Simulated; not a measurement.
**CH6OSi2 (SMILES [SiH3]C1O[SiH2]1): density, localisation and related maps**

Input file:

```
crystal:
  periodic: [false, false, false]
  atoms:
    - {symbol: Si, position_ang: [-0.128802, 1.521376, 0.272078]}
    - {symbol: C, position_ang: [-0.252149, -0.319140, 0.552737]}
    - {symbol: O, position_ang: [1.069743, -1.014605, 0.624569]}
    - {symbol: Si, position_ang: [0.212647, -1.548218, -0.692110]}
    - {symbol: H, position_ang: [-1.498036, 2.060905, 0.052111]}
    - {symbol: H, position_ang: [0.482194, 2.212731, 1.438385]}
    - {symbol: H, position_ang: [0.704794, 1.777568, -0.931617]}
    - {symbol: H, position_ang: [-0.921933, -0.650598, 1.348451]}
    - {symbol: H, position_ang: [0.710017, -1.156108, -2.027391]}
    - {symbol: H, position_ang: [-0.295573, -2.935210, -0.634314]}
basis:
  gaussian: {orbitals: def2-TZVPP}
hamiltonian: {xc: pbe0, dispersion: d4}
output: {orbitals: {seedname: orbitals}}
```

Launched as:

```sh
dft run in.yaml --threads 2 --pin off --events-out ev --progress --plain --max-ram 4352MiB
```

Geometry: PBE0-D4/def2-TZVP.

Computed with RKS PBE0-D4/def2-TZVPP.

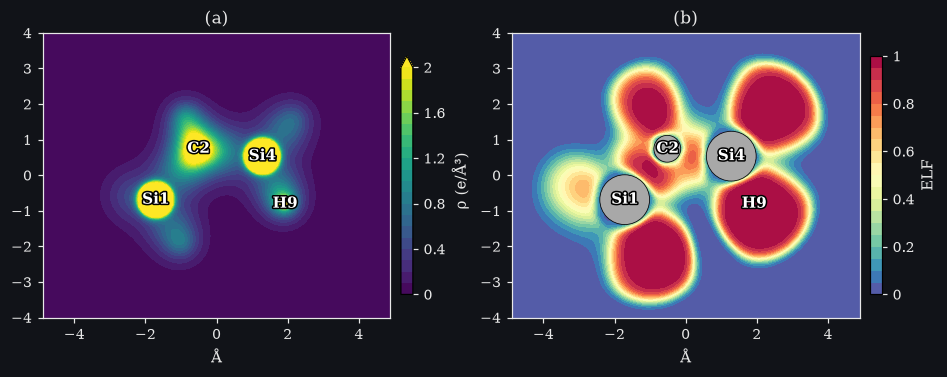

Figure 1. (a) electron density; (b) ELF on the plane of atoms C2, Si4 and H9. Grey discs cover the atomic cores in the ELF map.

Question: Interpret the plot.

Answer:
- Atoms in the plane: Si, C and H.
- C–Si (1.81 Å): ρ is about 0.91 e/Å³ halfway; the ELF peaks at about 0.80 between the atoms; a covalent bond.
- C–Si (1.87 Å): ρ at the midpoint is about 0.99 e/Å³; the ELF peaks at about 0.95 between the atoms: localised, covalent bonding.
- Si–H (1.48 Å): the density is about 0.84 e/Å³ at the midpoint; the ELF climbs to about 1 towards the hydrogen, as it does in any bond to H.

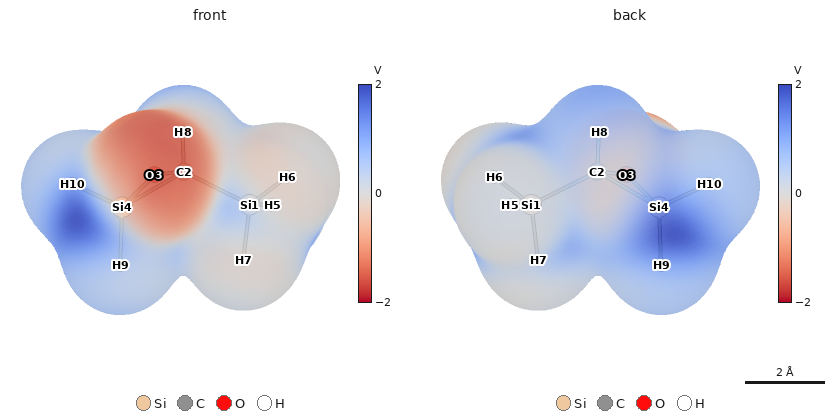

Figure 2. The molecular electrostatic potential painted on the density surface at 0.002 e/bohr³, seen from the front and from behind; red is negative and blue positive.

Question: Which sites attract a positive test charge, and which a negative one?

Answer: A positive charge is drawn to the negative regions and a negative charge to the positive ones. The most negative region (about −1.5 V, or −35 kcal/mol for a unit charge) lies over O3, the most positive (about +1.9 V, or +44 kcal/mol for a unit charge) over Si4. O3 is a likely acceptor of a hydrogen bond.

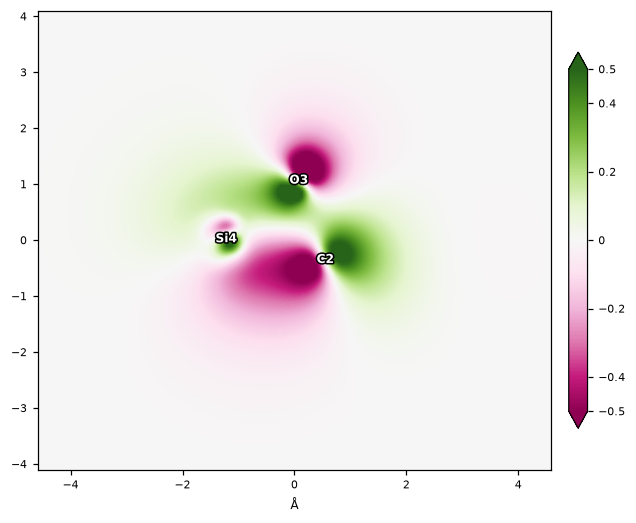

Figure 3. One frontier orbital on the plane of atoms O3, C2 and Si4 (values in Å⁻³ᐟ²; the overall sign is arbitrary).

Question: Which orbital is it: HOMO or LUMO?

Answer: The HOMO, at −7.67 eV. By Hirshfeld shares it lies mainly on C2 (about 30 %), O3 (about 25 %), Si4 (about 25 %) and Si1 (about 10 %).

A run of the PBE0-D4/def2-TZVPP single point behind this (10 atoms in its input) took 3.2 s on 2 threads of AMD EPYC 7B13. The host was shared, and the program was a development build.
